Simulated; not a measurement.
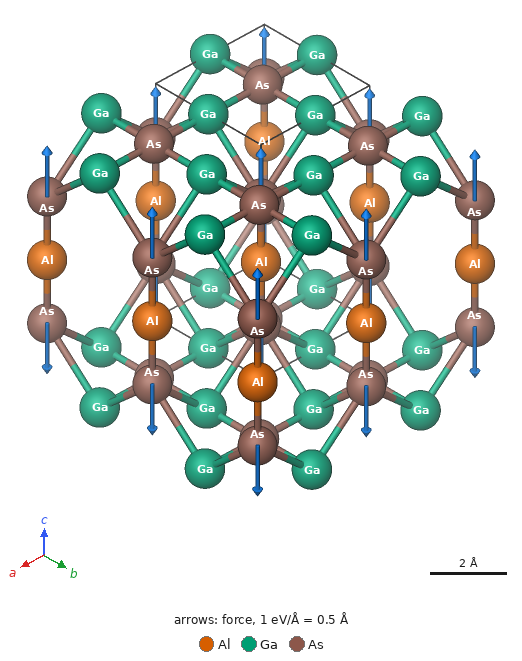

Starting geometry of a crystal of AlGa₂As₃ (a generated structure, set up in P4/mmm) (coarse preliminary run) with the computed forces as blue arrows. A ball-and-stick model of the cell of the calculation, repeated 2 × 2 × 1 with one cell outlined, seen from a free direction.

Computed with an electronic-structure code, DFT PBE, scalar-relativistic, plane waves, PAW. (plane-wave cutoff 420 eV; k-point mesh 4 × 4 × 2; occupations gaussian; smearing width 0.1 eV; no spin polarisation; cell and atoms relaxed; force threshold 0.04 eV/Å; at most 70 steps)

What follows when this structure is relaxed?

It isn't relaxed: the largest force vector, on As atoms, is 3.28 eV/Å. The atoms end up moving mostly along the starting forces (cosine between the two patterns 1.00). Over 8 accepted moves (10 points after the start) the energy falls by 8.902 eV per cell of the calculation. Largest force component: 3.3 eV/Å at the start, 0.026 eV/Å at the end. Pressure: 49.92 GPa at the start and 0.01 GPa at the end. The SCF was repeated twice at an unchanged geometry on a basis and grid sized afresh for the cell, which shifted the energy by 0.309 eV per cell of the calculation at most. The largest moves relative to the cell, 0.25 Å, are those of As atoms. Al and Ga stay in place. The drawn cell changes as follows: a = b 4.013 → 5.018 Å (+25.1 %), c 7.509 → 7.692 Å (+2.4 %); the volume changes by +60.2 %. Some distances before and after: As–As 3.318 → 3.856 Å, As–Ga 2.006 → 2.509 Å, As–As 3.440 → 3.021 Å, Al–As 2.034 → 2.336 Å. Bond angles that change, for instance: As–Ga–As 81.2° → 62.1°, As–Ga–As 98.8° → 117.9°, Ga–As–Ga 98.8° → 117.9°. The space group stays P4/mmm (No. 123).

Limits of the set-up: the k-point mesh may be coarse for a cell with partly filled bands.

Time and hardware: the PBE cell relaxation behind this (6 atoms in its input) needed 1.9 min (wall time) on one thread of AMD EPYC (Zen 3), with a peak memory of 0.5 GiB. Command: `dft run input.yaml --threads 1 --pin off --max-ram 2560MiB --backend cpu --events-out ev --progress --plain --runs-dir out`. The host was shared with other jobs. The program was a development build.
